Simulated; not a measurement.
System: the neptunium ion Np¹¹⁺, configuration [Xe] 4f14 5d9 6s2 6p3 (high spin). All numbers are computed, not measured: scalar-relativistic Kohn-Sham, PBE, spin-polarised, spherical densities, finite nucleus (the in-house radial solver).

```
Z 93
configuration [Xe] 4f14 5d9 6s2 6p3
relativity scalar-relativistic
functional pbe,pbe
spin polarised
nucleus finite rms 5.7436 fm
c 137.035999084
```

Wanted: the radial probability densities P² of 6s up, 5d up and 6p up.

5d up: outer maximum at 0.766 bohr, ⟨r⟩ = 0.828 bohr, 2 nodes, eigenvalue −275.9 eV; 6s up: outer maximum at 1.24 bohr, ⟨r⟩ = 1.28 bohr, 5 nodes, eigenvalue −201.9 eV; 6p up: outer maximum at 1.40 bohr, ⟨r⟩ = 1.44 bohr, 4 nodes, eigenvalue −166.6 eV.

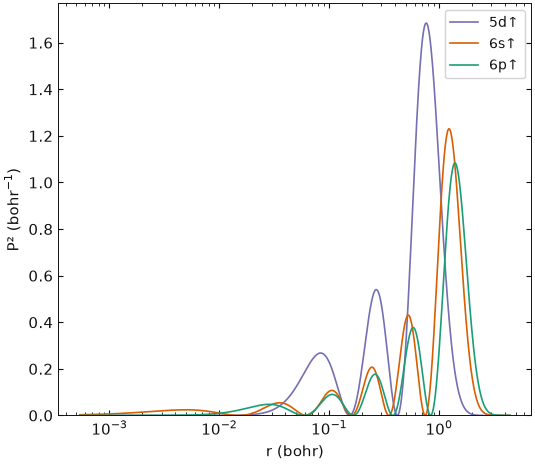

Run time: the run behind this needed 0.38 s on one thread (processor not recorded).
